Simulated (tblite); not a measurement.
**CH₈NSi₂: geometry relaxation (part 4 of 4)**

CH₈NSi₂, multiplicity 2; GFN1-xTB, R-SCC, ddCOSMO solvent (tblite 0.8.0). The geometry comes from this level: GFN2-xTB.

Trajectory as extended XYZ, continued
```
12
Properties=species:S:1:pos:R:3:forces:R:3 step=76 energy=-362.72377
C    -0.2472   -0.1939    0.3622   -0.0181  -0.0523   0.0335
Si    1.5790   -0.5689   -0.1025    0.0371   0.0689  -0.0034
N     2.4009    0.7608   -0.9060   -0.0596  -0.0483   0.0259
Si    2.8564   -0.1876   -2.3121    0.0112   0.0092   0.0106
H    -0.9303   -0.1253   -0.4898    0.0097   0.0087   0.0013
H    -0.3166    0.7622    0.8950   -0.0035   0.0133   0.0029
H    -0.6589   -0.9545    1.0358   -0.0069   0.0205  -0.0414
H     2.2674   -0.8536    1.1612    0.0202  -0.0257   0.0225
H     2.5009    1.7394   -0.6825    0.0131   0.0140  -0.0281
H     3.5831    0.7502   -3.1695    0.0148   0.0170  -0.0091
H     1.7701   -0.6706   -3.1511   -0.0343  -0.0036  -0.0237
H     3.8152   -1.2507   -2.0468    0.0163  -0.0218   0.0088
12
Properties=species:S:1:pos:R:3:forces:R:3 step=77 energy=-362.72481
C    -0.2424   -0.1939    0.3590    0.0420  -0.0089   0.0202
Si    1.5892   -0.5647   -0.0909    0.0342   0.0601   0.0150
N     2.4099    0.7620   -0.8995   -0.0589  -0.0673   0.0046
Si    2.8493   -0.1971   -2.3062   -0.0337   0.0542  -0.0477
H    -0.9084   -0.1022   -0.5021   -0.0234   0.0167  -0.0527
H    -0.3124    0.7534    0.9075   -0.0077   0.0071   0.0130
H    -0.6744   -0.9625    1.0065   -0.0107  -0.0200   0.0126
H     2.2750   -0.8451    1.1767    0.0065  -0.0179   0.0022
H     2.5013    1.7447   -0.6922    0.0165   0.0209  -0.0174
H     3.5639    0.7389   -3.1812    0.0004  -0.0062   0.0236
H     1.7499   -0.6756   -3.1393    0.0323  -0.0046   0.0249
H     3.8192   -1.2502   -2.0442    0.0027  -0.0341   0.0015
12
Properties=species:S:1:pos:R:3:forces:R:3 step=79 energy=-362.72585
C    -0.2394   -0.1924    0.3595    0.0099  -0.0046  -0.0059
Si    1.5967   -0.5593   -0.0776    0.0125   0.0148  -0.0054
N     2.4144    0.7596   -0.8966   -0.0418  -0.0214  -0.0123
Si    2.8451   -0.1999   -2.3063    0.0161   0.0052   0.0184
H    -0.8910   -0.0881   -0.5138    0.0100   0.0109  -0.0016
H    -0.3196    0.7479    0.9197   -0.0027  -0.0112   0.0044
H    -0.6837   -0.9706    0.9879    0.0011  -0.0010   0.0032
H     2.2872   -0.8372    1.1877   -0.0032  -0.0066   0.0089
H     2.4954    1.7467   -0.7062    0.0198   0.0198  -0.0036
H     3.5563    0.7361   -3.1813    0.0144   0.0042   0.0067
H     1.7431   -0.6768   -3.1312   -0.0045  -0.0232  -0.0060
H     3.8153   -1.2582   -2.0478   -0.0315   0.0130  -0.0069
12
Properties=species:S:1:pos:R:3:forces:R:3 step=80 energy=-362.72620
C    -0.2366   -0.1942    0.3589    0.0076   0.0000  -0.0135
Si    1.6013   -0.5572   -0.0729   -0.0017   0.0037  -0.0126
N     2.4119    0.7622   -0.8966   -0.0317  -0.0400  -0.0204
Si    2.8420   -0.2002   -2.3048    0.0248   0.0013   0.0243
H    -0.8816   -0.0838   -0.5190    0.0091   0.0018   0.0100
H    -0.3195    0.7436    0.9223   -0.0019   0.0002   0.0108
H    -0.6861   -0.9737    0.9818    0.0003  -0.0050  -0.0041
H     2.2916   -0.8344    1.1921    0.0003  -0.0011   0.0118
H     2.4922    1.7499   -0.7122    0.0209   0.0444   0.0087
H     3.5559    0.7344   -3.1790    0.0118   0.0030   0.0041
H     1.7402   -0.6770   -3.1285   -0.0177  -0.0234  -0.0160
H     3.8087   -1.2619   -2.0482   -0.0217   0.0150  -0.0034
12
Properties=species:S:1:pos:R:3:forces:R:3 step=81 energy=-362.72643
C    -0.2332   -0.1945    0.3576   -0.0140   0.0049   0.0013
Si    1.6055   -0.5570   -0.0681   -0.0001  -0.0025  -0.0097
N     2.4098    0.7624   -0.8974   -0.0271  -0.0360  -0.0131
Si    2.8395   -0.2015   -2.3040    0.0062   0.0066   0.0037
H    -0.8705   -0.0713   -0.5248    0.0093  -0.0069   0.0261
H    -0.3161    0.7385    0.9298   -0.0016  -0.0135   0.0026
H    -0.6908   -0.9783    0.9706    0.0088   0.0138  -0.0244
H     2.2933   -0.8287    1.1998    0.0017   0.0025   0.0057
H     2.4892    1.7506   -0.7150    0.0220   0.0460   0.0104
H     3.5500    0.7337   -3.1809    0.0048  -0.0019   0.0040
H     1.7364   -0.6851   -3.1233   -0.0092  -0.0120  -0.0119
H     3.8070   -1.2612   -2.0504   -0.0006  -0.0009   0.0053
12
Properties=species:S:1:pos:R:3:forces:R:3 step=83 energy=-362.72666
C    -0.2309   -0.1951    0.3570   -0.0028   0.0023  -0.0073
Si    1.6072   -0.5586   -0.0675    0.0052   0.0091  -0.0036
N     2.4034    0.7643   -0.8999   -0.0195  -0.0246  -0.0038
Si    2.8376   -0.2009   -2.3040   -0.0002   0.0017  -0.0087
H    -0.8652   -0.0647   -0.5257   -0.0029  -0.0044   0.0086
H    -0.3115    0.7346    0.9337   -0.0038   0.0050   0.0141
H    -0.6928   -0.9797    0.9639   -0.0020  -0.0077  -0.0060
H     2.2948   -0.8264    1.2019    0.0006   0.0033  -0.0030
H     2.4877    1.7517   -0.7123    0.0185   0.0202   0.0008
H     3.5471    0.7347   -3.1817   -0.0033  -0.0072   0.0043
H     1.7362   -0.6935   -3.1222    0.0026   0.0046  -0.0024
H     3.8064   -1.2589   -2.0493    0.0076  -0.0022   0.0070
12
Properties=species:S:1:pos:R:3:forces:R:3 step=84 energy=-362.72674
C    -0.2309   -0.1944    0.3575   -0.0022   0.0019  -0.0088
Si    1.6071   -0.5592   -0.0673    0.0082   0.0111   0.0021
N     2.4019    0.7635   -0.9014   -0.0180  -0.0122  -0.0008
Si    2.8379   -0.2011   -2.3050   -0.0029  -0.0064  -0.0061
H    -0.8642   -0.0602   -0.5254   -0.0022  -0.0004   0.0057
H    -0.3109    0.7331    0.9380   -0.0043  -0.0021   0.0109
H    -0.6947   -0.9815    0.9596   -0.0017  -0.0071   0.0011
H     2.2956   -0.8236    1.2028   -0.0033   0.0022  -0.0074
H     2.4881    1.7504   -0.7107    0.0177   0.0096  -0.0053
H     3.5443    0.7346   -3.1845   -0.0020  -0.0040   0.0026
H     1.7362   -0.6977   -3.1211    0.0087   0.0073   0.0014
H     3.8097   -1.2564   -2.0487    0.0019   0.0002   0.0046
12
Properties=species:S:1:pos:R:3:forces:R:3 step=85 energy=-362.72690
C    -0.2305   -0.1941    0.3586    0.0044  -0.0089  -0.0117
Si    1.6087   -0.5565   -0.0660    0.0008   0.0140   0.0075
N     2.3978    0.7658   -0.9057   -0.0089  -0.0038  -0.0088
Si    2.8365   -0.2021   -2.3068    0.0013  -0.0184   0.0198
H    -0.8607   -0.0505   -0.5247   -0.0018   0.0104  -0.0036
H    -0.3128    0.7261    0.9506   -0.0049  -0.0109   0.0066
H    -0.6971   -0.9897    0.9470    0.0004  -0.0050   0.0169
H     2.3001   -0.8139    1.2042   -0.0088   0.0002  -0.0093
H     2.4916    1.7511   -0.7087    0.0162  -0.0019  -0.0174
H     3.5390    0.7302   -3.1919    0.0014   0.0057  -0.0001
H     1.7342   -0.7056   -3.1180    0.0122   0.0085   0.0049
H     3.8132   -1.2531   -2.0446   -0.0124   0.0100  -0.0047
12
Properties=species:S:1:pos:R:3:forces:R:3 step=87 energy=-362.72746
C    -0.2311   -0.1997    0.3624    0.0019  -0.0162   0.0012
Si    1.6112   -0.5402   -0.0650   -0.0179  -0.0180  -0.0049
N     2.3902    0.7786   -0.9167   -0.0044  -0.0331  -0.0001
Si    2.8352   -0.2046   -2.3056   -0.0020   0.0012   0.0112
H    -0.8594   -0.0479   -0.5205   -0.0128   0.0048  -0.0068
H    -0.3269    0.7088    0.9698    0.0022  -0.0003   0.0091
H    -0.6901   -1.0104    0.9371    0.0052   0.0070   0.0001
H     2.3059   -0.7957    1.2022    0.0017   0.0054   0.0065
H     2.5004    1.7609   -0.7200    0.0190   0.0503  -0.0097
H     3.5462    0.7181   -3.1942    0.0051   0.0101   0.0000
H     1.7330   -0.7021   -3.1183   -0.0049  -0.0054  -0.0031
H     3.8055   -1.2582   -2.0372    0.0071  -0.0057  -0.0035
12
Properties=species:S:1:pos:R:3:forces:R:3 step=88 energy=-362.72764
C    -0.2320   -0.2010    0.3629   -0.0087  -0.0202  -0.0042
Si    1.6105   -0.5355   -0.0665   -0.0082  -0.0127  -0.0048
N     2.3894    0.7830   -0.9195   -0.0083  -0.0307   0.0089
Si    2.8352   -0.2061   -2.3045    0.0021   0.0120  -0.0024
H    -0.8625   -0.0452   -0.5182   -0.0050   0.0026   0.0043
H    -0.3294    0.7025    0.9771    0.0016   0.0075   0.0083
H    -0.6877   -1.0166    0.9337    0.0053   0.0086  -0.0057
H     2.3051   -0.7905    1.2009    0.0022   0.0051   0.0051
H     2.5060    1.7650   -0.7230    0.0145   0.0338  -0.0130
H     3.5452    0.7165   -3.1956    0.0022  -0.0019   0.0074
H     1.7339   -0.7053   -3.1179   -0.0035  -0.0035   0.0004
H     3.8063   -1.2592   -2.0355    0.0057  -0.0006  -0.0043
12
Properties=species:S:1:pos:R:3:forces:R:3 step=90 energy=-362.72786
C    -0.2349   -0.2032    0.3650   -0.0112  -0.0033  -0.0055
Si    1.6078   -0.5315   -0.0684    0.0072  -0.0023   0.0018
N     2.3858    0.7856   -0.9244   -0.0046  -0.0043   0.0140
Si    2.8379   -0.2077   -2.3044    0.0011   0.0110  -0.0129
H    -0.8694   -0.0387   -0.5119    0.0042  -0.0007   0.0100
H    -0.3315    0.6930    0.9903    0.0025   0.0047   0.0000
H    -0.6867   -1.0253    0.9291   -0.0005  -0.0005  -0.0039
H     2.3030   -0.7805    1.2007   -0.0018   0.0025  -0.0038
H     2.5108    1.7683   -0.7326    0.0021  -0.0004  -0.0083
H     3.5471    0.7168   -3.1947    0.0011  -0.0093   0.0067
H     1.7385   -0.7099   -3.1191    0.0002  -0.0019   0.0026
H     3.8115   -1.2592   -2.0357   -0.0003   0.0045  -0.0007
12
Properties=species:S:1:pos:R:3:forces:R:3 step=91 energy=-362.72790
C    -0.2352   -0.2038    0.3654   -0.0062   0.0027   0.0015
Si    1.6079   -0.5317   -0.0677    0.0038  -0.0002   0.0024
N     2.3847    0.7850   -0.9249    0.0013   0.0037   0.0057
Si    2.8382   -0.2079   -2.3049   -0.0008   0.0049  -0.0060
H    -0.8693   -0.0353   -0.5110    0.0034  -0.0005   0.0065
H    -0.3307    0.6906    0.9941    0.0016  -0.0034  -0.0048
H    -0.6881   -1.0274    0.9263   -0.0003   0.0007  -0.0025
H     2.3030   -0.7771    1.2023   -0.0020   0.0009  -0.0043
H     2.5103    1.7684   -0.7361   -0.0013  -0.0048  -0.0030
H     3.5476    0.7166   -3.1946    0.0013  -0.0047   0.0026
H     1.7390   -0.7112   -3.1188    0.0002  -0.0020   0.0010
H     3.8126   -1.2586   -2.0361   -0.0011   0.0028   0.0008
```

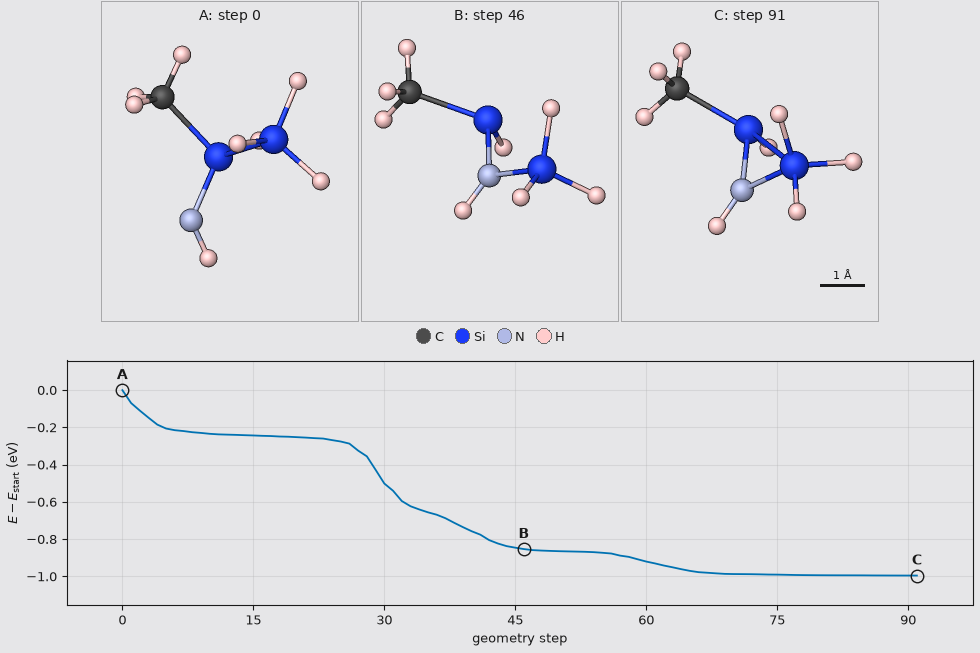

Fig. 1: Frames of the relaxation (ball-and-stick view, seen at a tilt) above the curves, on which the letters mark them (steps are counted from 0).

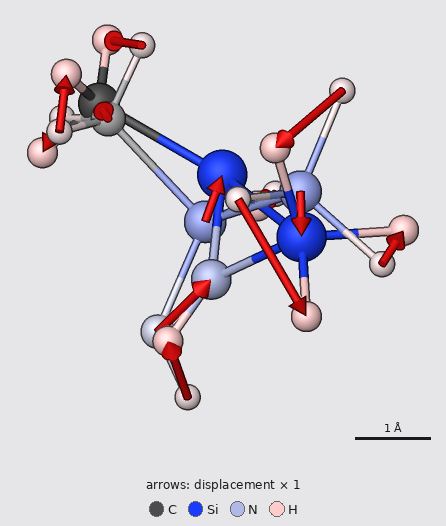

Fig. 2: Start (faint) and end (solid) with the displacements as red arrows, at true length (ball-and-stick view, seen at a tilt). The two geometries are laid on each other by the best rigid fit. H10 moves most after the best rigid fit: 1.82 Å. Largest moves by element: H 1.82 Å, N 1.20 Å, Si 0.67 Å, C 0.50 Å. Distances before and after: N3–Si4 3.143 → 1.759 Å, Si2–Si4 2.415 → 2.574 Å, Si2–N3 1.640 → 1.753 Å, C1–Si2 1.898 → 1.922 Å. New bonds form: N3–Si4 (3.14 → 1.76 Å). Among the angles that change: N3–Si2–Si4 99.9° → 43.0°, Si2–Si4–H10 111.4° → 146.9°, C1–Si2–Si4 100.3° → 129.3°. After 91 geometry steps the energy has fallen by 0.995 eV. Largest force component: 0.69 eV/Å at the start, 0.0065 eV/Å at the end. (Atoms are counted from 1 in the order of the input.)

The run was set up as follows.

The input (calc.py)
```python
# GFN1-xTB geometry optimisation with ASE
import json
import numpy as np
from ase.io.zmatrix import parse_zmatrix
from tblite.ase import TBLite
from ase.units import kJ, mol as mol_
from ase.units import Debye
from ase.optimize import BFGSLineSearch

system = parse_zmatrix("""
C
Si 1 1.898131
N 2 1.639594 1 111.70361
Si 2 2.414935 3 99.85846 1 105.37315
H 1 1.083924 2 110.63413 3 38.87235
H 1 1.084911 5 107.71201 2 119.77822
H 1 1.086505 5 108.45844 6 116.72759
H 2 1.477549 3 129.25723 1 -138.16655
H 3 1.006526 2 124.18839 8 20.72126
H 4 1.454847 2 111.37257 8 170.40267
H 4 1.46293 10 109.51886 2 118.93774
H 4 1.458438 10 111.28981 11 120.83776
""")
start = system.get_positions()

system.calc = TBLite(
    method="GFN1-xTB",
    charge=0,
    multiplicity=2,
    solvation=("ddX", 78.4, "cosmo"),
    verbosity=0,
)
opt = BFGSLineSearch(system, trajectory="opt.traj", logfile="-")
done = opt.run(fmax=0.01, steps=500)
print("converged:", done, "after", opt.nsteps, "steps")
print(f"Energy: {system.get_potential_energy() / (kJ / mol_):.6f} kJ/mol")
print(f"Dipole: {np.linalg.norm(system.get_dipole_moment()) / Debye:.4f} D")
for a, q in zip(system, system.get_charges()):
    print(f"{a.symbol}{a.index + 1} {q:+.4f}")
print("Final positions (angstrom):")
for a in system:
    print(f"{a.symbol:<2} {a.x:12.6f} {a.y:12.6f} {a.z:12.6f}")
print(f"largest displacement {np.linalg.norm(system.positions - start, axis=1).max():.4f} angstrom")
json.dump(dict(energy=system.get_potential_energy(), forces=system.get_forces().tolist(), dipole=system.get_dipole_moment().tolist(), charges=system.get_charges().tolist(),
               symbols=system.get_chemical_symbols(), start=start.tolist(), final=system.positions.tolist(), success=bool(done)), open("results.json", "w"))
```

Run as:
```bash
python calc.py
```

Results in brief

- outcome: converged
- total energy: −13.330004 hartree
- largest force: 0.008 eV/Å
- dipole moment: 3.07 D
- hardware: 1 thread of Intel Xeon (Sapphire Rapids), 64 GiB of memory available, shared host
- wall time: 12 s
- peak memory: 0.11 GiB

Remarks

Also noted for this run: no spin polarisation; bonds changed in the optimisation.
